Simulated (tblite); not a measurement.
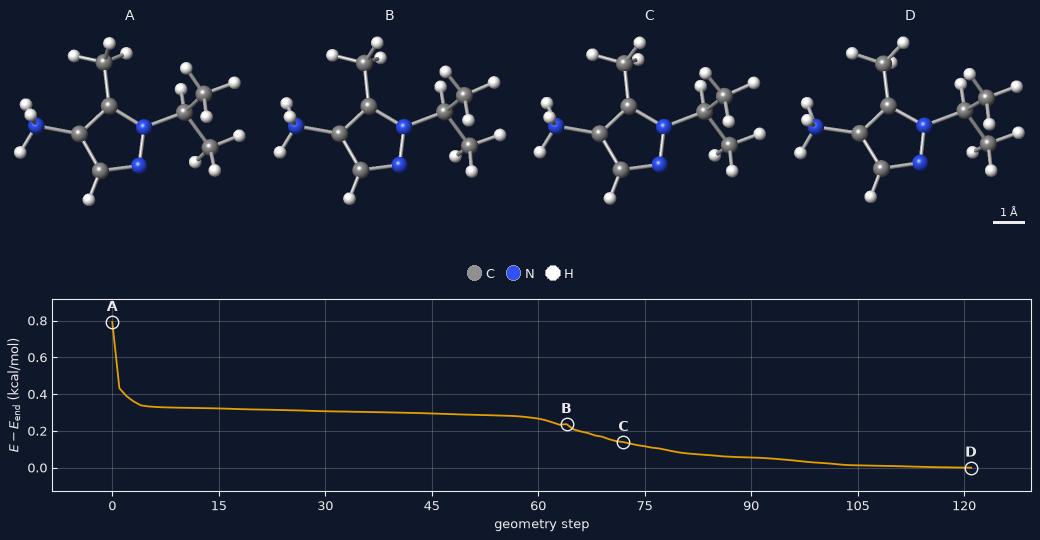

Frames of a relaxation of C₇H₁₄N₃ (charge +1), marked on the history of the run. A ball-and-stick model, seen face on.

Level of theory: GFN2-xTB geometry optimisation, gas phase (tblite 0.8.0). 

**Describe the path.**

The largest move after the best rigid fit is that of an H atom, 0.77 Å. Largest moves by element: H 0.77 Å, N 0.25 Å, C 0.22 Å. Some distances before and after: C–N 1.456 → 1.466 Å, C–C 1.402 → 1.392 Å, C–C 1.533 → 1.524 Å, C–H 1.093 → 1.085 Å. Among other motions, torsion angles change about C–C by about 35°. After 121 geometry steps the energy has fallen by 0.79 kcal/mol. The run took 0.81 s on 1 thread of Arm Neoverse V2, with other jobs on the host. From step 0 to 64: an H atom moves most (0.38 Å), energy −0.56 kcal/mol. From step 64 to 72: an H atom moves most (0.13 Å), energy −0.10 kcal/mol. From step 72 to 121: an H atom moves most (0.28 Å), energy −0.14 kcal/mol.

```csv
step,"E − E(0), kcal/mol"
0,0.00
1,-0.36
2,-0.40
3,-0.43
4,-0.45
5,-0.46
6,-0.46
7,-0.46
8,-0.46
9,-0.47
10,-0.47
16,-0.47
22,-0.48
28,-0.48
33,-0.49
39,-0.49
45,-0.50
51,-0.50
57,-0.51
63,-0.56
68,-0.62
74,-0.67
80,-0.71
86,-0.73
92,-0.74
98,-0.76
103,-0.78
109,-0.78
115,-0.79
121,-0.79
```
